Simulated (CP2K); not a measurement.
**CH4FSeSi (SMILES C[Se][SiH]F): PM6**

What is the energy difference between two shapes of CH4FSeSi at PM6? 

Program for the calculation: CP2K 2026.2.

6 further runs of the same task are left out: 1 that didn't finish, 5 set aside as unsound or not needed.

## (1) Starting point

The species is CH4FSeSi (8 atoms), meant as a doublet with charge 0. As SMILES, `C[Se][SiH]F`. Geometry: a GFN2-xTB relaxation, a rough one for these elements and not checked as a minimum. This is one conformer, not always the lowest.

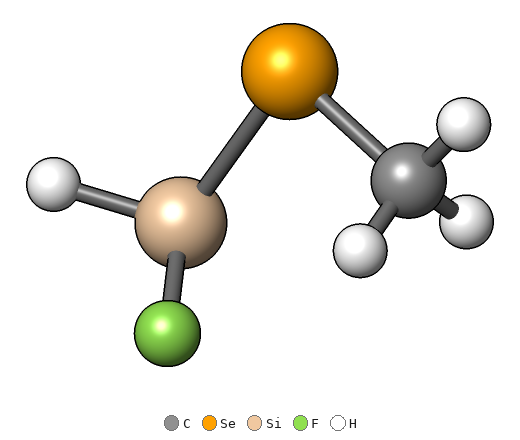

The structure, seen from a chosen angle (carbon grey, selenium orange, silicon light orange, fluorine green, hydrogen white).

## (2) Energy and forces at PM6

mol.inp reads:

```
&GLOBAL
    PROJECT_NAME mol
    RUN_TYPE ENERGY_FORCE
    PRINT_LEVEL MEDIUM
&END GLOBAL

&FORCE_EVAL
    METHOD Quickstep
    &DFT
        MULTIPLICITY 2
        SPIN_POLARIZED T
        &QS
            METHOD PM6
            EPS_DEFAULT 1.0E-10
            &SE
                &COULOMB
                    CUTOFF [angstrom] 50
                    RC_RANGE [angstrom] 0
                &END COULOMB
                &EXCHANGE
                    CUTOFF [angstrom] 50
                    RC_RANGE [angstrom] 0
                &END EXCHANGE
            &END SE
        &END QS
        &POISSON
            PERIODIC NONE
            POISSON_SOLVER ANALYTIC
        &END POISSON
        &SCF
            SCF_GUESS ATOMIC
            EPS_SCF 1.0E-07
            MAX_SCF 80
            ADDED_MOS 4
            &DIAGONALIZATION
                ALGORITHM STANDARD
            &END DIAGONALIZATION
            &MIXING
                METHOD DIRECT_P_MIXING
                ALPHA 0.4
            &END MIXING
        &END SCF
        &PRINT
            &MOMENTS
                PERIODIC F
                REFERENCE COM
                MAX_MOMENT 1
            &END MOMENTS
            &MO ON
                ENERGIES T
                OCCUPATION_NUMBERS T
                NDIGITS 6
                &EACH
                    QS_SCF 0
                &END EACH
                ADD_LAST NUMERIC
            &END MO
            &HIRSHFELD OFF
            &END HIRSHFELD
        &END PRINT
    &END DFT
    &SUBSYS
        &CELL
            ABC 19.5 20.3 18.4
            PERIODIC NONE
        &END CELL
        &COORD
            UNIT bohr
            C     -1.2813477     2.1472013    -0.7296044
            Se     1.5517675     1.4938663     1.5604791
            Si     1.0680921    -2.8159187     1.6877711
            F      0.4671970    -3.6787487    -1.1990123
            H     -3.0446511     1.7030590     0.2284679
            H     -1.2203851     4.1429978    -1.2098027
            H     -1.0672984     1.0006478    -2.4211927
            H      3.5266069    -3.9931236     2.0828939
        &END COORD
        &TOPOLOGY
            &CENTER_COORDINATES
            &END CENTER_COORDINATES
        &END TOPOLOGY
    &END SUBSYS
    &PRINT
        &FORCES ON
        &END FORCES
    &END PRINT
&END FORCE_EVAL
```

Command:

```
$ OMP_NUM_THREADS=1 cp2k.psmp -i mol.inp -o mol.out
```

What it wrote:

```text
CP2K| version string:                                       CP2K version 2026.2
[...]
 GLOBAL| Method name                                                        CP2K
[...]
 GLOBAL| Run type                                                   ENERGY_FORCE
[...]
                             - Atoms:                                          8
[...]
                             - Spherical basis functions:                     25
[...]
 Number of electrons:                                                         13
[...]
     1 P_Mix/Diag. 0.40E+00    0.0     0.43742987       -27.1199803670 -2.71E+01
[...]
    24 DIIS/Diag.  0.56E-07    0.0     0.00000005       -31.7013119234 -2.49E-13
  *** SCF run converged in    24 steps ***
  Core-core repulsion energy [eV]:                           1217.78517699415147
  Core Hamiltonian energy [eV]:                             -1397.87024123786864
  Two-electron integral energy [eV]:                        -1365.10300652182286
  Electronic energy [eV]:                                   -2080.42174449877984
  Total energy [eV]:                                         -862.63656750462849
  Atomic reference energy [eV]:                               860.37160013055757
  Heat of formation [kcal/mol]:                               -52.23139260573688
[...]
 SE_DIPOLE| Moment [Debye]          0.45971235      -0.55607261      -1.25540001
 SE_DIPOLE| Derivative [a.u.]       0.00000000       0.00000000       0.00000000
 ENERGY| Total FORCE_EVAL ( QS ) energy [hartree]            -31.701311923420899
 FORCES| Atomic forces [hartree/bohr]
 FORCES|   Atom     x               y               z               |f|
 FORCES|      1  6.05730290E-03 -7.40936031E-03  8.52505920E-03   1.28166366E-02
 FORCES|      2  5.05790171E-03 -3.22342467E-03  1.12025256E-02   1.27070617E-02
 FORCES|      3  6.19646976E-03  1.42695561E-02 -2.15915883E-02   2.66122745E-02
 FORCES|      4 -6.85655292E-03 -4.40650675E-03  5.24230025E-03   9.69078591E-03
 FORCES|      5 -7.23063078E-03  1.64153197E-03 -3.35225098E-03   8.13721299E-03
 FORCES|      6 -2.04064324E-03  3.66823351E-03 -2.80076215E-03   5.04622934E-03
 FORCES|      7 -5.54743118E-03  1.65350494E-03 -7.88710285E-03   9.78337685E-03
 FORCES|      8  4.36358373E-03 -6.19353475E-03  1.06618192E-02   1.30795690E-02
 FORCES| Sum     5.68989300E-16 -1.64798730E-16 -4.71844785E-16
 FORCES| Total atomic force                                       7.57327503E-16
[...]
```

Run time: 0.97 s. Hardware: 1 thread of AMD EPYC 7B13 (Zen 3), shared host; peak memory 0.19 GiB.

## (3) The distorted shape

calc.inp reads:

```
&GLOBAL
  PROJECT_NAME calc
  RUN_TYPE ENERGY_FORCE
  PRINT_LEVEL MEDIUM
&END

&FORCE_EVAL
  METHOD QS
  &DFT
    MULTIPLICITY 2
    LSD T
    &QS
      METHOD PM6
      EPS_DEFAULT 1.0E-10
      &SE
        &COULOMB
          CUTOFF [angstrom] 50
          RC_RANGE [angstrom] 0
        &END
        &EXCHANGE
          CUTOFF [angstrom] 50
          RC_RANGE [angstrom] 0
        &END
      &END
    &END
    # isolated system
    &POISSON
      PERIODIC NONE
      POISSON_SOLVER ANALYTIC
    &END
    # self-consistent field
    &SCF
      SCF_GUESS ATOMIC
      EPS_SCF 1.0E-07
      MAX_SCF 80
      ADDED_MOS 4
      &DIAGONALIZATION
        ALGORITHM STANDARD
      &END
      &MIXING
        METHOD DIRECT_P_MIXING
        ALPHA 0.4
      &END
    &END
    # extra output
    &PRINT
      &MOMENTS
        PERIODIC F
        REFERENCE COM
        MAX_MOMENT 1
      &END
      &MO ON
        ENERGIES T
        OCCUPATION_NUMBERS T
        NDIGITS 6
        &EACH
          QS_SCF 0
        &END
        ADD_LAST NUMERIC
      &END
      &HIRSHFELD OFF
      &END
    &END
  &END
  &SUBSYS
    # box in angstrom
    &CELL
      ABC 19.5 20.3 18.2
      PERIODIC NONE
    &END
    &COORD
      UNIT bohr
      C     -1.3108388     2.2479634    -0.6970727
      Se     1.7574585     1.6237037     1.4777432
      Si     1.0820799    -3.0403256     1.5480920
      F      0.4425776    -3.7294652    -1.3030210
      H     -3.1203252     1.6678779     0.2864768
      H     -1.2417863     4.1292292    -1.1796842
      H     -1.0573547     1.0084996    -2.2531753
      H      3.5566025    -3.9567256     1.9442844
    &END
    &TOPOLOGY
      &CENTER_COORDINATES
      &END
    &END
  &END
  &PRINT
    &FORCES ON
    &END
  &END
&END
```

Command:

```
$ OMP_NUM_THREADS=1 cp2k.psmp -i calc.inp > calc.out 2>&1
```

What it wrote:

```text
CP2K| version string:                                       CP2K version 2026.2
[...]
 GLOBAL| Method name                                                        CP2K
[...]
 GLOBAL| Run type                                                   ENERGY_FORCE
[...]
                             - Atoms:                                          8
[...]
                             - Spherical basis functions:                     25
[...]
 Number of electrons:                                                         13
[...]
     1 P_Mix/Diag. 0.40E+00    0.0     0.44573891       -27.1008423269 -2.71E+01
[...]
    28 DIIS/Diag.  0.56E-07    0.0     0.00000005       -31.6852732659 -1.24E-13
  *** SCF run converged in    28 steps ***
  Core-core repulsion energy [eV]:                           1205.31498866353581
  Core Hamiltonian energy [eV]:                             -1395.95820929687738
  Two-electron integral energy [eV]:                        -1343.11382560972652
  Electronic energy [eV]:                                   -2067.51512210174042
  Total energy [eV]:                                         -862.20013343820483
  Atomic reference energy [eV]:                               860.37160013055757
  Heat of formation [kcal/mol]:                               -42.16698314410399
[...]
 SE_DIPOLE| Moment [Debye]          0.70909483       1.02580702      -1.32675299
 SE_DIPOLE| Derivative [a.u.]       0.00000000       0.00000000       0.00000000
 ENERGY| Total FORCE_EVAL ( QS ) energy [hartree]            -31.685273265897013
 FORCES| Atomic forces [hartree/bohr]
 FORCES|   Atom     x               y               z               |f|
 FORCES|      1  7.09733949E-03 -3.77768124E-02  4.04222757E-02   5.57801054E-02
 FORCES|      2 -2.10239123E-02 -2.72288901E-02  6.73411903E-04   3.44074240E-02
 FORCES|      3  3.28068323E-03  4.94601301E-02 -8.88875986E-03   5.03594818E-02
 FORCES|      4 -8.89462076E-03 -7.29659701E-03 -5.52154183E-03   1.27609573E-02
 FORCES|      5  1.43117428E-02  1.04551481E-02 -7.73709318E-03   1.93390464E-02
 FORCES|      6 -5.39858169E-03  2.99557158E-02 -9.30174400E-03   3.18278500E-02
 FORCES|      7 -5.33910293E-03 -3.98476061E-03 -2.09531185E-02   2.19867577E-02
 FORCES|      8  1.59664521E-02 -1.35839339E-02  1.13065697E-02   2.38178373E-02
 FORCES| Sum     9.71445147E-17  5.82867088E-16 -2.77555756E-16
 FORCES| Total atomic force                                       6.52846304E-16
[...]
```

Run time: 1.1 s. Hardware: 1 thread of AMD EPYC 7B13 (Zen 3), shared host; peak memory 0.19 GiB.

## (4) Outcome

Level: PM6.

| quantity | value |
| --- | --- |
| first shape: total energy | -31.70131 Eh |
| first shape: dipole moment | 1.45 D |
| first shape: HOMO energy (highest over α and β) | -7.40 eV |
| first shape: LUMO energy (lowest over α and β) | -1.63 eV |
| first shape: heat of formation at this unrelaxed shape | -52.2 kcal/mol |
| first shape: largest force on an atom | 1.368 eV/Å |
| distorted shape: total energy | -31.68527 Eh |
| distorted shape: dipole moment | 1.82 D |
| distorted shape: HOMO energy (highest over α and β) | -7.75 eV |
| distorted shape: LUMO energy (lowest over α and β) | -2.02 eV |
| distorted shape: heat of formation at this unrelaxed shape | -42.2 kcal/mol |
| distorted shape: largest force on an atom | 2.868 eV/Å |
| energy change with the atoms displaced | 0.436 eV |

What this shows: With the atoms displaced the energy rises by 0.44 eV (42.1 kJ/mol). The first shape isn't relaxed at this level, so the change isn't measured from a minimum. The largest force (first shape) is 1.37 eV/Å: the shape isn't a stationary point for this species at this level.
